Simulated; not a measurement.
C$_{2}$H$_{3}$ClCuN

```yaml
atoms:
  - { symbol: Cu, position_ang: [-0.0078, 0.0106, -2.7181] }
  - { symbol: N, position_ang: [-0.0042, 0.0040, -0.8649] }
  - { symbol: C, position_ang: [-0.0004, -0.0007, 0.2924] }
  - { symbol: C, position_ang: [0.0047, -0.0067, 1.7455] }
  - { symbol: H, position_ang: [0.2675, 0.9924, 2.1255] }
  - { symbol: H, position_ang: [0.7419, -0.7350, 2.1166] }
  - { symbol: H, position_ang: [-0.9913, -0.2821, 2.1247] }
  - { symbol: Cl, position_ang: [-0.0104, 0.0174, -4.8217] }
```

Geometry: B3LYP-D4/def2-SVP.

Level of theory: RKS PBE0-D4/def2-TZVP.

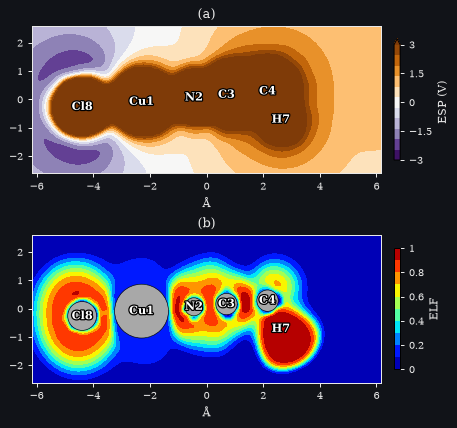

Figure 1. (a) molecular electrostatic potential; (b) electron localisation function on the plane of atoms C3, C4 and H7. Grey discs cover the atomic cores in the ELF map.

> What do the fields say about this system?

- The plane passes through Cu, N, C, H and Cl nuclei.
- C–N (1.16 Å): the ELF peaks at about 0.85 between the atoms; a short, multiple covalent bond.
- C–C (1.45 Å): the ELF peaks at about 0.95 between the atoms: a covalent bond.
- Cu–N (1.85 Å): the ELF peaks at about 0.95 in the valence shell of N, 0.6 Å from its nucleus, and is about 0.20 at the midpoint.
- Cu–Cl (2.10 Å): the ELF peaks at about 0.80 in the valence shell of Cl, 0.9 Å from its nucleus, and is about 0.40 at the midpoint.
- C–H (1.10 Å): the ELF climbs to about 1 towards the hydrogen, as it does in any bond to H: an ordinary covalent bond to hydrogen.
- In this plane, outside the dense part of the molecule, the potential is most negative (−2.2 V) near Cl8.

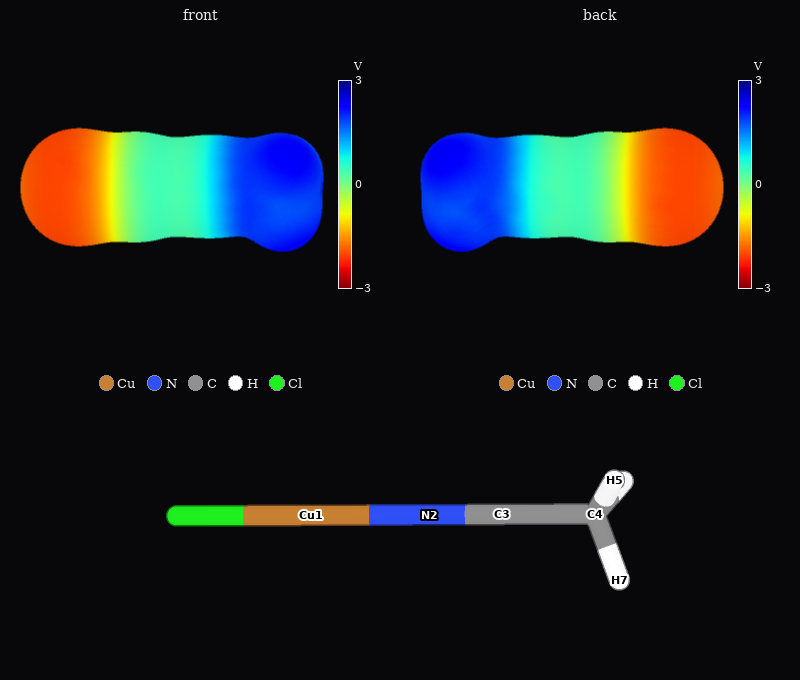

Figure 2. The molecular electrostatic potential painted on the density surface at 0.002 e/bohr³, seen from the front and from behind; red is negative and blue positive. The bare structure is drawn below in the same view.

> Describe the electrostatic potential map.

The most negative region (about −2.0 V) lies over Cl8, the most positive (about +2.4 V) over H5, H6 and H7.

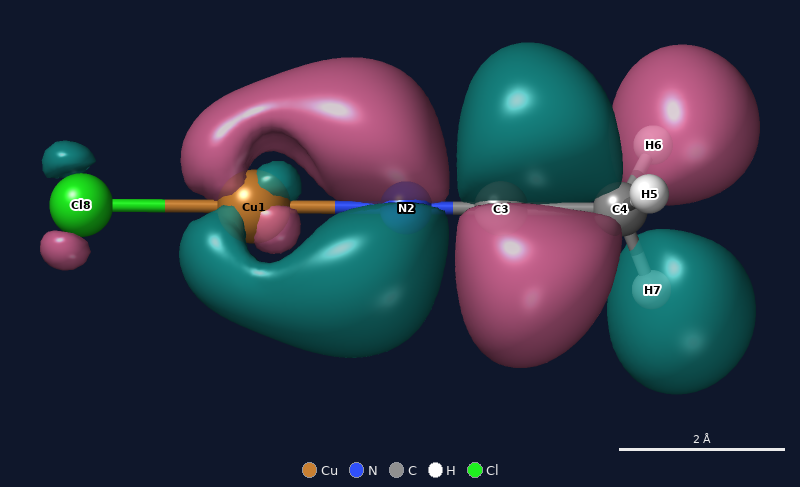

Figure 3. The LUMO at ±0.06 Å⁻³ᐟ² (teal and pink are the two phases), seen at a tilt.

> What is the character of this orbital?

It lies mainly on C3 (about 35 %), N2 (about 30 %), C4 (about 10 %) and Cu1 (about 10 %); π-antibonding (π*) across C3–N2. Its energy is −0.97 eV.

The PBE0-D4/def2-TZVP single point behind this (8 atoms in its input) took 2.5 s (wall time) on 4 threads of Arm Neoverse V2. Command: `dft run in.yaml --threads 4 --pin off --events-out ev --progress --plain --max-ram 3916MiB`. The host was shared, so the time is rough. The program was a development build.
